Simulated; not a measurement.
System: Al₃Ru₂N, space group P6/mmm, 6 atoms in the cell.

```cif
data_structure
_symmetry_space_group_name_H-M 'P6/mmm'
_symmetry_Int_Tables_number 191
_cell_length_a 4.9756
_cell_length_b 4.9756
_cell_length_c 4.2086
_cell_angle_alpha 90.000
_cell_angle_beta 90.000
_cell_angle_gamma 120.000
_cell_volume 90.23
loop_
_atom_site_label
_atom_site_type_symbol
_atom_site_symmetry_multiplicity
_atom_site_Wyckoff_symbol
_atom_site_fract_x
_atom_site_fract_y
_atom_site_fract_z
_atom_site_occupancy
Al1 Al 3 f 0.50000 0.00000 0.00000 1
Ru1 Ru 2 d 0.66667 0.33333 0.50000 1
N1 N 1 a 0.00000 0.00000 0.00000 1
```

Method: DFT PBE, scalar-relativistic, plane waves, PAW, no spin polarisation, 12×12×10 k mesh, 420 eV cutoff, Gaussian smearing of 0.1 eV.

What does the calculation give for the electronic structure? The path is Γ–M–K–Γ–A–L–H–A|L–M|H–K.

A metal: 4 bands cross the Fermi level along this path. At L the nearest levels lie 0.81 eV below and 0.13 eV above the Fermi level. The density of states at the Fermi level is about 3.7 per eV and cell (mean within 0.25 eV), or 0.61 per atom. By projected weight, the states within 0.3 eV of the Fermi level are Ru 4d (65 %) and N 2p (20 %).

The structure is an invented one, so it need not be a known or stable phase.

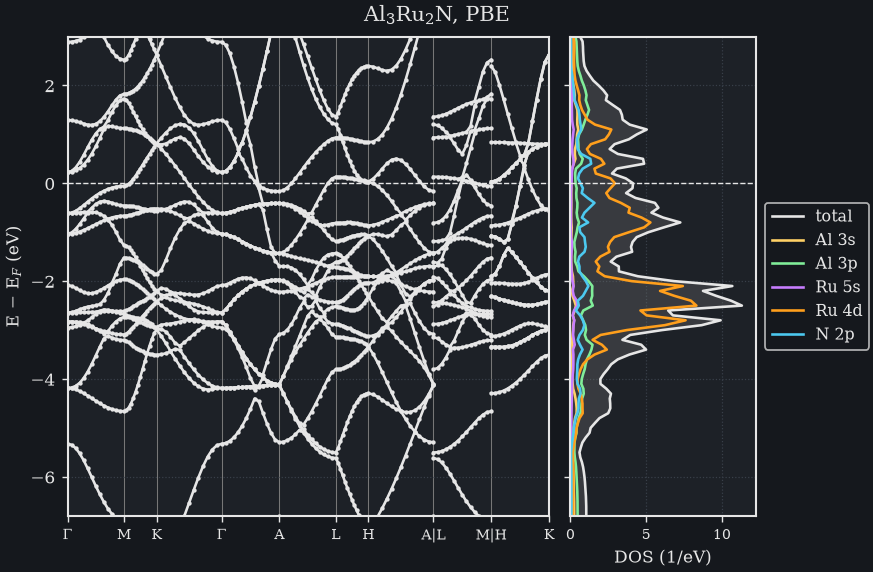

Band structure and density of states. Energies are counted from the Fermi level. The partial curves are projected on Löwdin-orthogonalised atomic shells.

The PBE single point behind this (6 atoms in its input) needed 2.6 min of wall time on one thread of Arm Neoverse V1, with a peak memory of 0.65 GiB. Launch command: `dft run input.yaml --threads 1 --pin off --max-ram 2560MiB --backend cpu --events-out ev --progress --plain --runs-dir out`. The host was shared, so the time is rough. The program was a development build.
